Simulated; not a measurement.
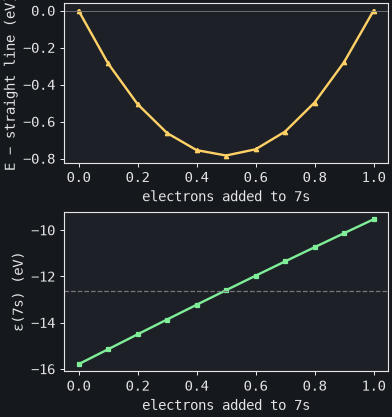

The occupation of the 7s shell is varied from Es²⁺ ([Rn] 5f11 (5f5/2: 6, 5f7/2: 5)) to Es⁺ ([Rn] 5f11 7s1 (5f5/2: 6, 5f7/2: 5)), with spherical fractional occupations. The plot shows the total energy less the straight line between the end points, and the eigenvalue of 7s (the dashed line is minus the energy to take the whole electron out). The values are computed.

Q: Was this Hartree-Fock or a semilocal functional, and how does the plot tell?

A: It was a semilocal functional (LDA, GGA or meta-GGA): Dirac Kohn-Sham, BLYP, spin-unpolarised, spherical densities, point nucleus, computed with the in-house radial solver. The curve is convex (below the straight line), with the largest deviation among the points computed, −0.78 eV, at 0.5. The end points differ by 12.6 eV, the energy to take the electron out. The eigenvalue, which is the slope of the energy (Janak's theorem), moves from −15.8 eV at 0 to −9.54 eV at 1; for a straight line it would stay constant, and a parabola would sag by an eighth of this change, scaled to a whole electron, 0.78 eV. Convexity is the delocalisation error: fractional charges are too low in energy. For an s shell Hartree-Fock would as a rule bend the other way.

Time and hardware: 11 timed runs behind this took 0.29 to 0.31 s of wall time each (median 0.3 s), on one thread (processor not recorded).
